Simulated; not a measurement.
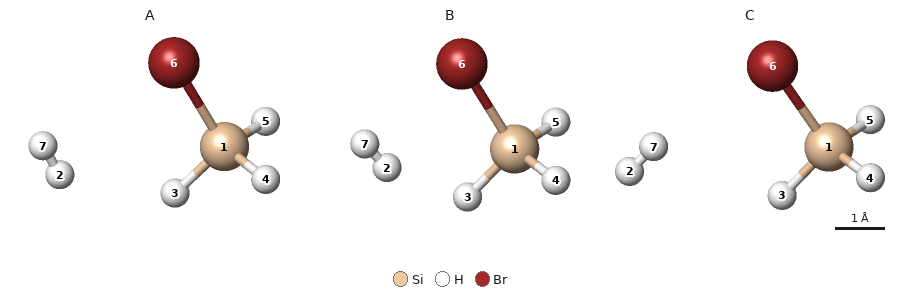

3 geometries from one relaxation of SiH5Br, in shuffled order. A ball-and-stick model, seen at a tilt.

The run was meant to prepare an end point of a later path (reaction) calculation, from a guessed geometry; whether the relaxed structure still is that end point isn't judged here.

Level of theory: RKS PBE-D4/def2-SVP. Set-up: no spin polarisation; force threshold 0.03 eV/Å; at most 50 steps.

> Put them in the order of the run, from the start to the converged end.

B, A, C. They are steps 0, 3, 12, at +0.286 eV, +0.027 eV relative to the last. H2 moves most after the best rigid fit: 1.19 Å. By element the largest moves are H 1.19 Å, Si 0.30 Å, Br 0.22 Å. Among the contacts that change: H2–H7 0.723 → 0.770 Å, Si1–Br6 2.288 → 2.244 Å. Bond angles that change, for instance: H3–Si1–Br6 111.0° → 108.5°. The energy falls by 0.286 eV in 10 accepted moves (12 points after the start). Largest force component: 1.4 eV/Å at the start, 0.0017 eV/Å at the end. The line search rejected the trial steps at points 8, 10 of the run, counted from 0. The forces were under the threshold at step 9 (counted from 0), but the run went on from there.

Cost: the PBE-D4/def2-SVP relaxation behind this (7 atoms in its input) took 27 s (wall time) on one thread of Arm Neoverse V1, with a peak memory of 0.12 GiB. The command was `dft run input.yaml --threads 1 --pin off --max-ram 2048MiB --backend cpu --events-out ev --progress --plain --runs-dir out`. The host was shared with other jobs. The program was a development build.
